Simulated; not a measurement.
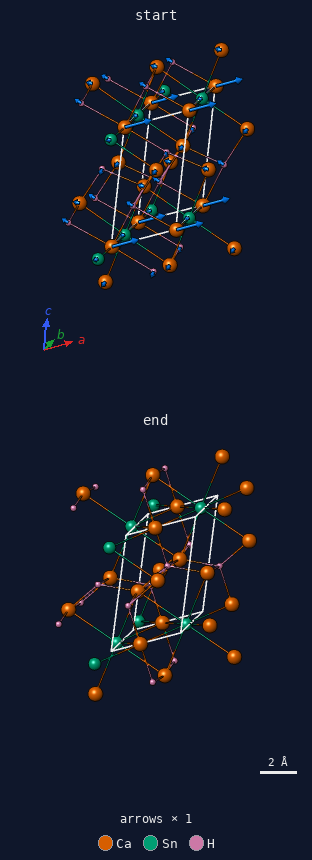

The structure of solid Ca3SnH2 (built on the Ca3SiBr2-71 type type) before (top) and after (bottom) a relaxation, at one scale. The blue arrows give the displacements (the part carried along by the change of the cell is left out), at their true length.

A ball-and-stick model of the cell of the calculation, reduced to other axes, seen slightly off an axis. Lengths and directions refer to the drawn axes.

Case: shaken.

Computed with DFT, PBEsol, plane waves, PAW. Set-up: plane-wave cutoff 420 eV; k-point mesh 6 × 6 × 6; occupations fermi dirac; smearing width 0.05 eV; no spin polarisation; cell and atoms relaxed; force threshold 0.01 eV/Å; at most 120 steps.

> Describe what moved and what it gained.

The atom that moves furthest relative to the cell is a Ca atom (1.71 Å along +a). By element the largest moves are Ca 1.71 Å, H 0.53 Å, Sn 0.34 Å. Cell: a 3.884 → 4.200 Å (+8.1 %), b 5.906 → 5.023 Å (−15.0 %), c 6.807 → 6.580 Å (−3.3 %), α 65.1° → 67.6°, β 73.7° → 71.4°, γ 89.4° → 90.0°. Volume −10.8 %. Among the contacts that change: Ca–H 2.782 → 4.771 Å, Ca–Sn 4.880 → 3.274 Å, Ca–Sn 4.806 → 3.274 Å, Ca–H 3.026 → 2.522 Å. New bonds form: Ca–Sn (4.81 → 3.27 Å), Ca–Sn (4.88 → 3.27 Å). Bond angles that change, for instance: Ca–Sn–Ca 178.2° → 100.2°, Sn–Ca–Sn 178.2° → 100.2°, H–Ca–H 100.1° → 131.3°. The space group (tolerance 0.01 Å) goes from P1 (No. 1) to Immm (No. 71). The energy falls by 257 meV per atom in 14 accepted moves (16 points after the start). The largest force component goes from 0.24 to 0.0048 eV/Å. Pressure: −0.43 GPa at the start and 0.00 GPa at the end. The line search rejected the trial step at point 1 of the run. At 1 point the geometry stayed and the basis and grid were re-selected for the new cell (energy shift of 0.1 meV per atom at most each time). Cost: 9.8 min on 2 threads of Intel(R) Xeon(R) Processor @ 2.50GHz (Skylake/Cascade Lake), on a shared host, peak memory 0.65 GiB.
